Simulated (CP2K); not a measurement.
# The O K edge of boroxine in the gas phase

The O K edge of one free molecule of boroxine (B₃H₃O₃), computed by linear-response time-dependent DFT in CP2K (PBE with 45 % exact exchange, aug-cc-pVDZ basis) at a relaxed geometry; the core level is corrected by the GW2X method. Each line is drawn as a Gaussian of 0.5 eV full width. The dashed line marks the ionisation threshold.

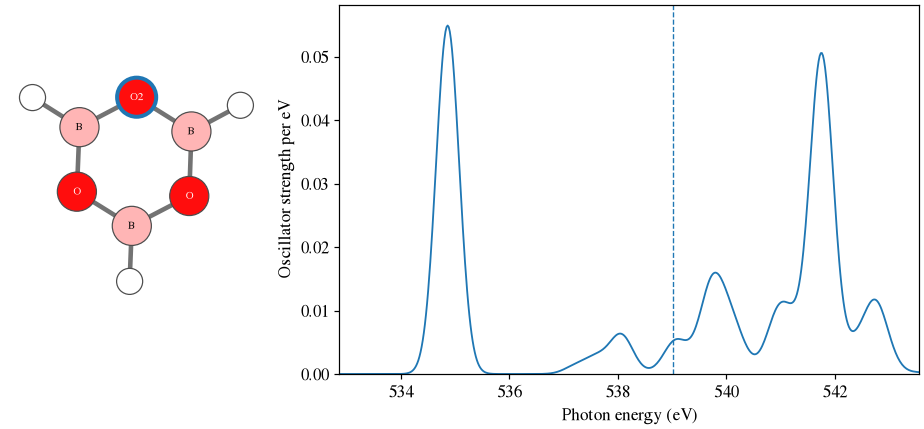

The first maximum lies at 534.9 eV, 4.2 eV below the threshold at 539.0 eV. O2 stands for three atoms with the same bonds; the curves are for one atom. Vibrations and relativity are left out; lines and thresholds can be off by up to about 3 eV. Above the threshold the continuum is cut into single lines by the finite basis, so their positions mean little.

Cost of the run (CP2K, core-level spectrum, PBEh(45%), all-electron, B3H3O3, 9 atoms, basis aug-cc-pVDZ): 16 s of wall time on 2 threads of Arm Neoverse V2, shared host.
